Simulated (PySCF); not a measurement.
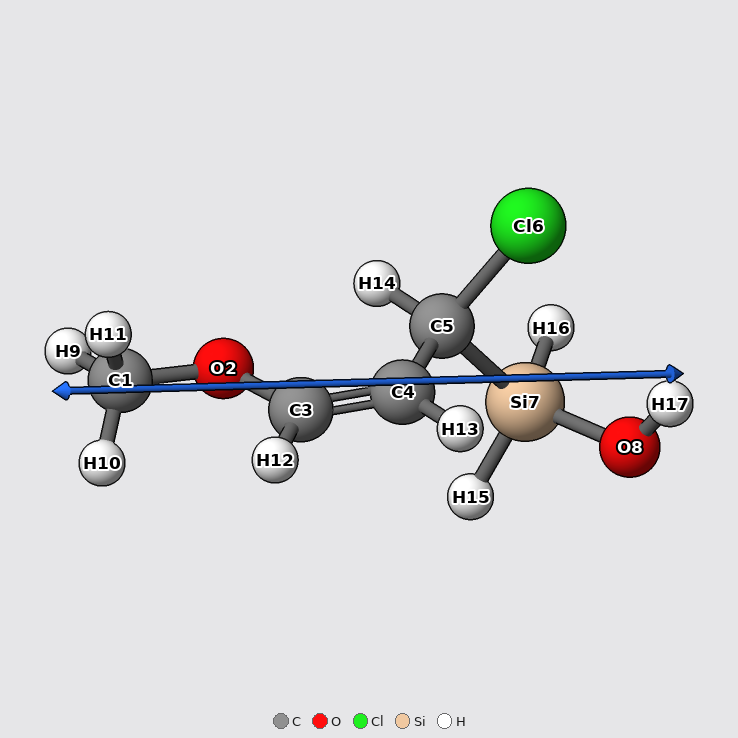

The double arrow shows the direction of the transition dipole to excited singlet state 5 (its length means nothing). The geometry was computed by an optimisation with GFN2-xTB. No frequency run is at hand to confirm it as a minimum. Method: TDDFT B3LYP/def2-SVPD, vertical, gas phase, core orbitals frozen in the response (PySCF 2.14.0).

Question: How is the transition polarised?

Answer: Nearly parallel to the C1–O2 bond.

Question: Give its energy, strength and character.

Answer: 6.42 eV (193 nm), oscillator strength 0.15, mainly HOMO → LUMO+3 (weight 0.83); transition dipole 2.52 D.

The geometry is semi-empirical. Around Si such bond lengths and angles can be off by a tenth of an ångström or more and by several degrees, and values that hang on the shape move with them.

Timing: the TDDFT B3LYP/def2-SVPD run behind this (17 atoms in its input) took 63 s of wall time on one thread of Arm Neoverse V2, with a peak memory of 0.99 GiB. The host was shared with other jobs, which can slow a run.
